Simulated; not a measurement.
# The potential across six layers of 1T-CaCl₂

Six layers of 1T-CaCl₂ between vacuum on both sides (PBE-D3(BJ), 12 × 12 k-points in the plane). The curve is the electrostatic potential energy of an electron, averaged over planes parallel to the surface; zero is the valence edge.

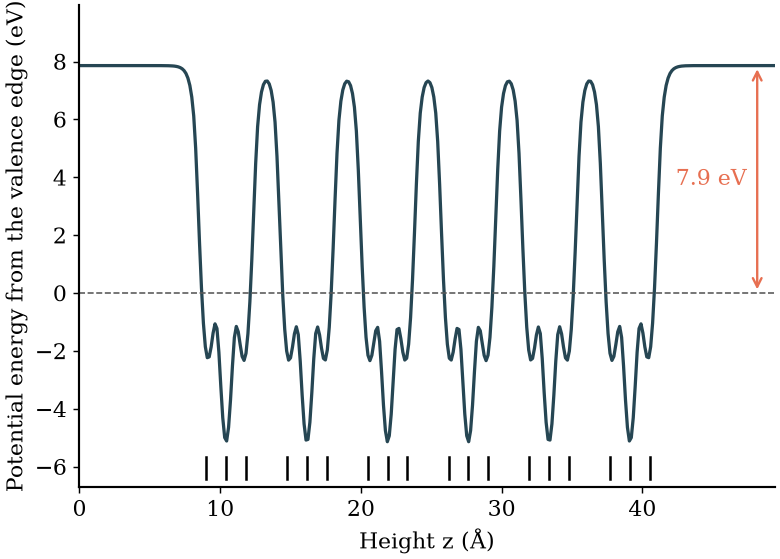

Away from the layers the potential is flat, and its height above the valence edge is the ionisation energy: 7.9 eV on both faces. The ticks at the foot mark the 18 atomic layers, 31.5 Å from the first to the last. Near the atoms the curve depends on how their cores are smoothed; only its flat parts count here. PBE puts the valence edge too high as a rule, so measured ionisation energies tend to be larger. Whether such a sheet can be made isn't tested here.

Unless a measurement is named, the values are calculated.

Run time: 2 min on 4 threads of Arm Neoverse V1, shared host (SCF, bands and DOS, PBE-D3(BJ), CaCl2, 18 atoms, k-mesh 12×12×1, cutoff 420 eV).
